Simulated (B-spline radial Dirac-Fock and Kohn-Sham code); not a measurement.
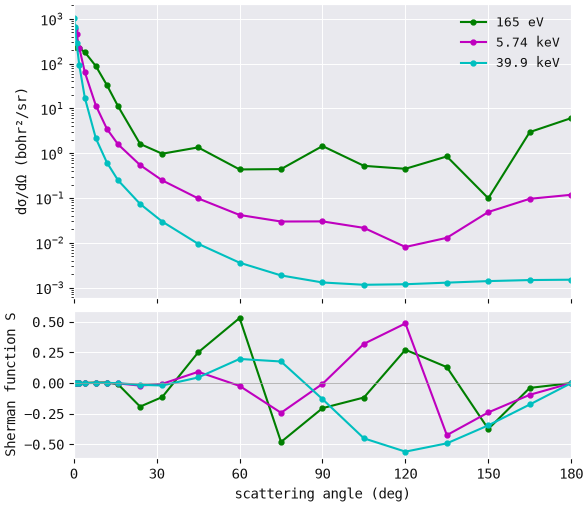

Fig. 1. Differential cross section for elastic electron scattering and the Sherman function against angle at 165 eV, 5.74 keV and 39.9 keV, computed at the marked angles. System: neutral lawrencium. Computed with a B-spline radial code: Dirac partial waves in the static Dirac–Fock field with Furness–McCarthy exchange, no polarisation or absorption.

At 165 eV the cross section is 237 bohr²/sr at 0°, 1.4 at 90° and 6.1 at 180°, with minima near 32°, 60°, 120° and 150°; among the marked angles the Sherman function is largest in size at 60° (0.53), though it can peak far more sharply between them at a deep minimum; the integral is 26.7 bohr². At 5.74 keV the cross section is 652 bohr²/sr at 0°, 0.030 at 90° and 0.12 at 180°, with minima near 75° and 120°; among the marked angles the Sherman function is largest in size at 120° (0.49), though it can peak far more sharply between them at a deep minimum; the integral is 5.60 bohr². At 39.9 keV the cross section is 1070 bohr²/sr at 0°, 0.0013 at 90° and 0.0015 at 180°, with a minimum near 105°; among the marked angles the Sherman function is largest in size at 120° (−0.56), though it can peak far more sharply between them at a deep minimum; the integral is 1.89 bohr². The model is rough under about 200 eV.
